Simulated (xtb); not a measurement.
# Geometry relaxation, with input and output: C₃H₆B₂ (part 2 of 3)

Continued. System: C₃H₆B₂, SMILES BC1=CCB1. Method: GFN2-xTB (xtb 6.7.1). 

Geometry of the input (Å):
```
B  -2.0343  -0.2191  0.3955
C  -0.6093  -0.0648  0.1107
C  0.5997  0.2929  0.7856
C  1.6796  -0.1800  -0.0878
B  0.4005  0.0890  -1.1474
H  -2.5854  -1.0598  0.8521
H  -2.7108  0.5534  -0.2469
H  0.7607  0.8163  1.6700
H  1.8502  -1.3288  -0.0744
H  2.6210  0.3050  -0.0663
H  0.2688  0.8508  -2.0196
```

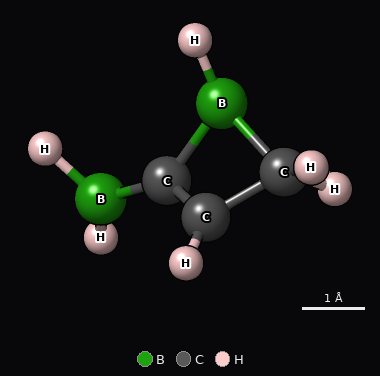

The starting structure (ball-and-stick view, seen at a tilt).

### What the program printed, continued
```
 iter      E             dE          RMSdq      gap      omega  full diag
   1    -12.0599735 -0.120600E+02  0.819E-01    3.41       0.0  T
   2    -12.0600294 -0.559141E-04  0.503E-01    3.43       1.0  T
   3    -12.0597352  0.294261E-03  0.170E-01    3.40       1.0  T
   4    -12.0600587 -0.323536E-03  0.300E-02    3.43       1.0  T
   5    -12.0600662 -0.746404E-05  0.141E-02    3.43       2.1  T
   6    -12.0600666 -0.448069E-06  0.406E-03    3.43       7.4  T
   7    -12.0600667 -0.902416E-07  0.159E-03    3.43      18.9  T
   8    -12.0600667 -0.129819E-08  0.852E-04    3.43      35.4  T
   9    -12.0600667 -0.617714E-08  0.269E-04    3.43     112.2  T
     SCC iter.                  ...        0 min,  0.006 sec
     gradient                   ...        0 min,  0.014 sec
 * total energy  :   -11.8628029 Eh     change       -0.3723054E-02 Eh
   gradient norm :     0.0254070 Eh/α   predicted    -0.5179087E-02 (  39.11%)
   displ. norm   :     0.1502271 α      lambda       -0.1349902E-02
   maximum displ.:     0.0937371 α      in ANC's #3, #4, #2, ...

........................................................................
.............................. CYCLE    4 ..............................
........................................................................

 iter      E             dE          RMSdq      gap      omega  full diag
   1    -12.0561534 -0.120562E+02  0.368E-01    3.39       0.0  T
   2    -12.0561574 -0.402506E-05  0.223E-01    3.38       1.0  T
   3    -12.0559977  0.159700E-03  0.129E-01    3.40       1.0  T
   4    -12.0561768 -0.179056E-03  0.110E-02    3.39       2.7  T
   5    -12.0561770 -0.251131E-06  0.547E-03    3.39       5.5  T
   6    -12.0561771 -0.446578E-07  0.996E-04    3.39      30.3  T
   7    -12.0561771 -0.496911E-08  0.454E-04    3.39      66.5  T
     SCC iter.                  ...        0 min,  0.068 sec
     gradient                   ...        0 min,  0.012 sec
 * total energy  :   -11.8634783 Eh     change       -0.6753828E-03 Eh
   gradient norm :     0.0085779 Eh/α   predicted    -0.6901826E-03 (   2.19%)
   displ. norm   :     0.0464390 α      lambda       -0.1717851E-03
   maximum displ.:     0.0270602 α      in ANC's #2, #9, #5, ...

........................................................................
.............................. CYCLE    5 ..............................
........................................................................

 iter      E             dE          RMSdq      gap      omega  full diag
   1    -12.0564732 -0.120565E+02  0.121E-01    3.39       0.0  T
   2    -12.0564740 -0.725587E-06  0.741E-02    3.39       1.0  T
   3    -12.0564569  0.170797E-04  0.481E-02    3.39       1.0  T
   4    -12.0564769 -0.199974E-04  0.337E-03    3.39       9.0  T
   5    -12.0564769 -0.280094E-07  0.177E-03    3.39      17.1  T
   6    -12.0564769 -0.280817E-08  0.957E-04    3.39      31.5  T
   7    -12.0564769 -0.934587E-08  0.280E-04    3.39     107.5  T
     SCC iter.                  ...        0 min,  0.021 sec
     gradient                   ...        0 min,  0.009 sec
 * total energy  :   -11.8635792 Eh     change       -0.1008675E-03 Eh
   gradient norm :     0.0031581 Eh/α   predicted    -0.8607781E-04 ( -14.66%)
   displ. norm   :     0.0502857 α      lambda       -0.5920517E-04
   maximum displ.:     0.0339403 α      in ANC's #2, #3, #9, ...

........................................................................
.............................. CYCLE    6 ..............................
........................................................................

 iter      E             dE          RMSdq      gap      omega  full diag
   1    -12.0576507 -0.120577E+02  0.990E-02    3.38       0.0  T
   2    -12.0576508 -0.982528E-07  0.587E-02    3.38       1.0  T
   3    -12.0576395  0.113835E-04  0.386E-02    3.39       1.0  T
   4    -12.0576525 -0.129963E-04  0.193E-03    3.38      15.6  T
   5    -12.0576525  0.354487E-08  0.114E-03    3.38      26.4  T
   6    -12.0576525 -0.140184E-07  0.338E-04    3.38      89.1  T
   7    -12.0576525 -0.513397E-09  0.137E-04    3.38     220.0  T
     SCC iter.                  ...        0 min,  0.015 sec
     gradient                   ...        0 min,  0.012 sec
 * total energy  :   -11.8636087 Eh     change       -0.2952467E-04 Eh
   gradient norm :     0.0019501 Eh/α   predicted    -0.2967680E-04 (   0.52%)
   displ. norm   :     0.0383315 α      lambda       -0.1422187E-04
   maximum displ.:     0.0306908 α      in ANC's #2, #9, #5, ...

........................................................................
.............................. CYCLE    7 ..............................
........................................................................

 iter      E             dE          RMSdq      gap      omega  full diag
   1    -12.0580665 -0.120581E+02  0.578E-02    3.38       0.0  T
   2    -12.0580665 -0.894408E-07  0.344E-02    3.38       1.0  T
   3    -12.0580620  0.455599E-05  0.225E-02    3.38       1.3  T
   4    -12.0580672 -0.522313E-05  0.179E-03    3.38      16.8  T
   5    -12.0580672 -0.202726E-07  0.870E-04    3.38      34.7  T
   6    -12.0580672 -0.208765E-08  0.207E-04    3.38     145.5  T
     SCC iter.                  ...        0 min,  0.010 sec
     gradient                   ...        0 min,  0.013 sec
 * total energy  :   -11.8636139 Eh     change       -0.5158961E-05 Eh
   gradient norm :     0.0013062 Eh/α   predicted    -0.7116927E-05 (  37.95%)
   displ. norm   :     0.0126624 α      lambda       -0.6837511E-05
   maximum displ.:     0.0070022 α      in ANC's #3, #4, #5, ...

........................................................................
.............................. CYCLE    8 ..............................
........................................................................

 iter      E             dE          RMSdq      gap      omega  full diag
   1    -12.0577573 -0.120578E+02  0.277E-02    3.38       0.0  T
   2    -12.0577574 -0.807659E-07  0.171E-02    3.38       1.8  T
   3    -12.0577567  0.722144E-06  0.105E-02    3.38       2.9  T
   4    -12.0577575 -0.851360E-06  0.123E-03    3.38      24.4  T
   5    -12.0577575 -0.144592E-07  0.490E-04    3.38      61.5  T
   6    -12.0577575  0.101858E-09  0.189E-04    3.38     159.5  T
     SCC iter.                  ...        0 min,  0.023 sec
     gradient                   ...        0 min,  0.012 sec
 * total energy  :   -11.8636194 Eh     change       -0.5532280E-05 Eh
   gradient norm :     0.0005290 Eh/α   predicted    -0.3420580E-05 ( -38.17%)
   displ. norm   :     0.0123639 α      lambda       -0.1310464E-05
   maximum displ.:     0.0069185 α      in ANC's #2, #1, #3, ...

........................................................................
.............................. CYCLE    9 ..............................
........................................................................

 iter      E             dE          RMSdq      gap      omega  full diag
   1    -12.0576493 -0.120576E+02  0.253E-02    3.38       0.0  T
   2    -12.0576493 -0.908815E-08  0.156E-02    3.38       1.9  T
   3    -12.0576489  0.413073E-06  0.629E-03    3.38       4.8  T
   4    -12.0576493 -0.449994E-06  0.339E-04    3.38      88.8  T
   5    -12.0576493 -0.235255E-09  0.198E-04    3.38     152.5  T
     SCC iter.                  ...        0 min,  0.010 sec
     gradient                   ...        0 min,  0.011 sec
 * total energy  :   -11.8636204 Eh     change       -0.9852938E-06 Eh
   gradient norm :     0.0004388 Eh/α   predicted    -0.6530685E-06 ( -33.72%)
   displ. norm   :     0.0098169 α      lambda       -0.6517463E-06
   maximum displ.:     0.0061054 α      in ANC's #3, #1, #2, ...

   *** GEOMETRY OPTIMIZATION CONVERGED AFTER 9 ITERATIONS ***

------------------------------------------------------------------------
 total energy gain   :        -0.0261695 Eh      -16.4216 kcal/mol
 total RMSD          :         0.1647469 a0        0.0872 Å
 total power (kW/mol):        -7.6342279 (step) -142.7541 (real)
------------------------------------------------------------------------

 ANCopt (total)                0 d,  0 h,  0 min,  0.481 sec
 optimizer setup                ...        0 min,  0.000 sec (  0.025%)
 model hessian                  ...        0 min,  0.001 sec (  0.269%)
 ANC generation                 ...        0 min,  0.019 sec (  3.903%)
 coordinate transformation      ...        0 min,  0.000 sec (  0.036%)
 single point calculation       ...        0 min,  0.425 sec ( 88.363%)
 optimization log               ...        0 min,  0.005 sec (  1.066%)
 hessian update                 ...        0 min,  0.000 sec (  0.043%)
 rational function              ...        0 min,  0.016 sec (  3.342%)

================
 final structure:
================
$coord
       -3.90723414107552       -0.33858677756701        0.56315145232226      b
       -1.10118418540937       -0.10765968161041        0.19795586569234      c
        1.09913942709720        0.40710804734510        1.45688856314458      c
        3.14956468806883       -0.46551130069421       -0.26897040404276      c
        0.79968187530346        0.31581302500703       -1.95096353603785      b
       -4.73361213600256       -2.01054670025374        1.75865368418204      h
       -5.28286605933844        1.04846647253316       -0.47789944924615      h
        1.34575314302654        1.55605614273213        3.12875804724950      h
        3.53910719412823       -2.46781885517055       -0.07461130072672      h
        4.91863330758773        0.58667508978953       -0.26797541968364      h
        0.62793065659491        1.57965601582397       -3.74108844509159      h
$end

 Bond Distances (Angstroems)
 ---------------------------
B1-C2=1.5024         B1-H6=1.1723         B1-H7=1.1714         C2-B1=1.5024         C2-C3=1.3689         C2-B5=1.5347
C3-C2=1.3689         C3-C4=1.4915         C3-B5=1.8110         C3-H8=1.0814         C4-C3=1.4915         C4-B5=1.5841
C4-H9=1.0843         C4-H10=1.0892        B5-C2=1.5347         B5-C3=1.8110         B5-C4=1.5841         B5-H11=1.1631
H6-B1=1.1723         H7-B1=1.1714         H8-C3=1.0814         H9-C4=1.0843         H10-C4=1.0892        H11-B5=1.1631
 B  H  Rav=1.1689 sigma=0.0041  Rmin=1.1631  Rmax=1.1723     3
 C  H  Rav=1.0850 sigma=0.0032  Rmin=1.0814  Rmax=1.0892     3
 C  B  Rav=1.6080 sigma=0.1207  Rmin=1.5024  Rmax=1.8110     4
 C  C  Rav=1.4302 sigma=0.0613  Rmin=1.3689  Rmax=1.4915     2

 selected bond angles (degree)
 --------------------
H6-B1-C2=119.97                H7-B1-C2=120.18                H7-B1-H6=119.66                C3-C2-B1=142.59
B5-C2-B1=139.03                B5-C2-C3= 76.94                C4-C3-C2=105.02                B5-C3-C2= 55.64
B5-C3-C4= 56.33                H8-C3-C2=127.79                H8-C3-C4=125.96                H8-C3-B5=147.17
B5-C4-C3= 72.07                H9-C4-C3=112.50                H9-C4-B5=117.23                H10-C4-C3=117.82
H10-C4-B5=122.79               H10-C4-H9=109.64               C3-B5-C2= 47.42                C4-B5-C2= 93.44
C4-B5-C3= 51.59                H11-B5-C2=129.51               H11-B5-C3=143.37               H11-B5-C4=131.99

 selected dihedral angles (degree)
 ---------------------------------
C3-C2-B1-H6=291.38            C3-C2-B1-H7=116.40            B5-C2-B1-H6=131.64            B5-C2-B1-H7=316.66
C4-C3-C2-B1=164.97            C4-C3-C2-B5=331.49            B5-C3-C2-B1=193.48            H8-C3-C2-B1=332.76
H8-C3-C2-B5=139.28            B5-C4-C3-C2= 28.26            B5-C4-C3-H8=220.18            H9-C4-C3-C2=275.52
H9-C4-C3-B5=247.26            H9-C4-C3-H8=107.44            H10-C4-C3-C2=146.47           H10-C4-C3-B5=118.22
H10-C4-C3-H8=338.39           C3-B5-C2-B1=167.53            C4-B5-C2-B1=193.30            C4-B5-C2-C3= 25.77
H11-B5-C2-B1= 36.62           H11-B5-C2-C3=229.09           C2-B5-C3-C4=146.37            C2-B5-C3-H8=251.98
C4-B5-C3-C2=213.63            C4-B5-C3-H8=105.61            H11-B5-C3-C2=102.25           H11-B5-C3-C4=248.62
H11-B5-C3-H8=354.23           C2-B5-C4-C3=335.89            C2-B5-C4-H9= 82.50            C2-B5-C4-H10=223.86
C3-B5-C4-H9=106.61            C3-B5-C4-H10=247.97           H11-B5-C4-C3=131.63           H11-B5-C4-H9=238.24
H11-B5-C4-H10= 19.60
           -------------------------------------------------
          |                Final Singlepoint                |
           -------------------------------------------------

          ...................................................
          :                      SETUP                      :
          :.................................................:
          :  # basis functions                  26          :
          :  # atomic orbitals                  26          :
          :  # shells                           16          :
          :  # electrons                        24          :
          :  max. iterations                   250          :
          :  Hamiltonian                  GFN2-xTB          :
          :  restarted?                      false          :
          :  GBSA solvation                  false          :
          :  PC potential                    false          :
          :  electronic temp.          300.0000000     K    :
          :  accuracy                    1.0000000          :
          :  -> integral cutoff          0.2500000E+02      :
          :  -> integral neglect         0.1000000E-07      :
          :  -> SCF convergence          0.1000000E-05 Eh   :
          :  -> wf. convergence          0.1000000E-03 e    :
          :  Broyden damping             0.4000000          :
          :  net charge                          0          :
          :  unpaired electrons                  0          :
          ...................................................

 iter      E             dE          RMSdq      gap      omega  full diag
   1    -12.0576493 -0.120576E+02  0.889E-05    3.38       0.0  T
   2    -12.0576493 -0.108535E-11  0.896E-05    3.38     336.4  T
   3    -12.0576493 -0.123443E-09  0.153E-05    3.38    1966.0  T

   *** convergence criteria satisfied after 3 iterations ***

         #    Occupation            Energy/Eh            Energy/eV
      -------------------------------------------------------------
         1        2.0000           -0.6234183             -16.9641
       ...           ...                  ...                  ...
         6        2.0000           -0.4733968             -12.8818
         7        2.0000           -0.4640866             -12.6284
         8        2.0000           -0.4399407             -11.9714
         9        2.0000           -0.4322830             -11.7630
        10        2.0000           -0.4022712             -10.9464
        11        2.0000           -0.3959351             -10.7739
        12        2.0000           -0.3765811             -10.2473 (HOMO)
        13                         -0.2525303              -6.8717 (LUMO)
        14                         -0.2061744              -5.6103
        15                         -0.1747333              -4.7547
        16                          0.0926442               2.5210
        17                          0.1331749               3.6239
       ...                                ...                  ...
        26                          0.7170138              19.5109
      -------------------------------------------------------------
                  HL-Gap            0.1240508 Eh            3.3756 eV
             Fermi-level           -0.3145557 Eh           -8.5595 eV

 SCC (total)                   0 d,  0 h,  0 min,  0.010 sec
 SCC setup                      ...        0 min,  0.000 sec (  1.792%)
 Dispersion                     ...        0 min,  0.000 sec (  0.760%)
 classical contributions        ...        0 min,  0.000 sec (  0.282%)
 integral evaluation            ...        0 min,  0.001 sec ( 13.970%)
 iterations                     ...        0 min,  0.002 sec ( 24.389%)
 molecular gradient             ...        0 min,  0.006 sec ( 56.349%)
 printout                       ...        0 min,  0.000 sec (  2.044%)
```

The xtb run behind this (11 atoms in its input) took 2.3 s on one thread of Intel Xeon at 2.5 GHz (Skylake/Cascade Lake). Launch command: `xtb mol.coord --ohess normal --input input.inp --gfn 2 > xtb.out`. The host was shared, so the time is rough.
